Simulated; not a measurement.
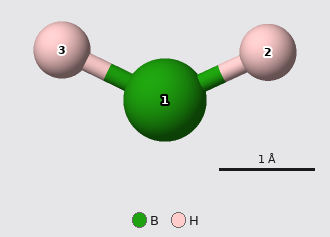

*The structure as given in the input (ball-and-stick view, seen on its broad side; atoms are numbered from 1 in the order of the input).*

# Single-point calculation of BH2

- system: BH2, multiplicity 2
- method: RPA (PBE)/def2-TZVPP, UKS

The geometry was optimised with wB97X-V/def2-SVP.

**Log**
```
Functional definition: PBE
  name "PBE"
  parameter kappa = 0.804
  parameter beta = 0.06672455060314922
  exchange = pbe_x(kappa = kappa, mu = beta*pi^2/3)
  correlation = pbe_c(beta = beta)
338 factors; integrals over basis functions are off by at most 1.1e-3 eV
mean field evaluation 1: about -703.4188 eV, gradient 1.1e1 eV
mean field evaluation 2: about -703.4153 eV, gradient 1.1e1 eV
mean field evaluation 4: about -704.3046 eV, gradient 1.2e0 eV
mean field evaluation 8: about -704.3142 eV, gradient 3.5e-3 eV
mean field evaluation 16: about -703.1186 eV, gradient 4.1e0 eV
mean field evaluation 32: about -703.2517 eV, gradient 1.0e-1 eV
mean field -704.31418559 eV, -25.8830689191 hartree, gradient 5.9e-7 eV, S^2 0.751752; 4 other end points of the search recorded, 0 dependent functions left out
1 core orbitals not correlated: weight in the atoms' cores, before any rotation towards them, 1.000 or more for the frozen orbitals, at most 0.000 for the correlated occupied ones
reference -700.80428888 eV, -25.7540825942 hartree; 3, 2 occupied and 55, 56 virtual orbitals, 338 factors
Total energy: -706.03365340 eV, -25.9462581958 hartree
```

The run was set up as follows.

**Input**
```yaml
crystal:
  periodic: [false, false, false]
  atoms:
    - {symbol: B, position_ang: [0.043820, -0.048624, 0.022341]}
    - {symbol: H, position_ang: [1.001227, 0.440420, 0.569281]}
    - {symbol: H, position_ang: [-0.325148, -1.196996, 0.015079]}
basis:
  gaussian: {orbitals: def2-TZVPP}
hamiltonian: {xc: pbe}
magnetization: {spin_polarized: true, initial_magnetization: 1}
correlation: {method: rpa, frozen_orbitals: {B: 1, H: 0}}
```

Command:
```bash
dft run input.yaml --threads 1 --pin off --max-ram 3480MiB --events-out events.jsonl --progress --plain --runs-dir runs
```

**Results in brief**

| quantity | value |
| --- | --- |
| outcome | converged |
| total energy | −25.946258 hartree |
| SCF energy | −25.883070 hartree |
| correlation energy | −0.192176 hartree |
| basis functions | 59 |
| ⟨S²⟩ | 0.752 |
| SCF solution under orbital rotations | stable |
| hardware | 1 thread of Arm Neoverse V1, 24 GiB of memory available, shared host |
| wall time | 1.7 s |
| peak memory | 0.092 GiB |
